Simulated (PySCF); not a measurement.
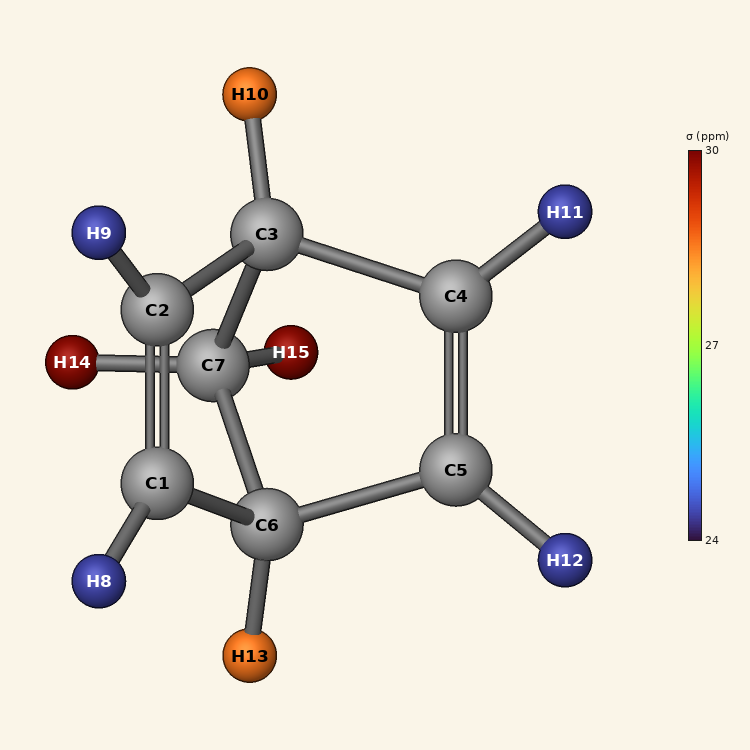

Atoms are coloured by their isotropic NMR shieldings (H only, the others grey). The computed structure is the end point of a PBE0-D3(BJ)/def2-SVP optimisation. No frequency run is at hand to confirm it as a minimum. Method: GIAO HF/pcSseg-2 NMR shielding, non-relativistic, gas phase (PySCF 2.14.0).

Give the isotropic NMR shieldings of the H atoms atom by atom.

```csv
atom,σ (ppm)
H8,24.43
H9,24.43
H10,28.55
H11,24.43
H12,24.43
H13,28.55
H14,29.84
H15,29.84
```

Run time: the HF/pcSseg-2 NMR shielding run behind this (15 atoms in its input) needed 55 s (wall time) on one thread (processor not recorded).
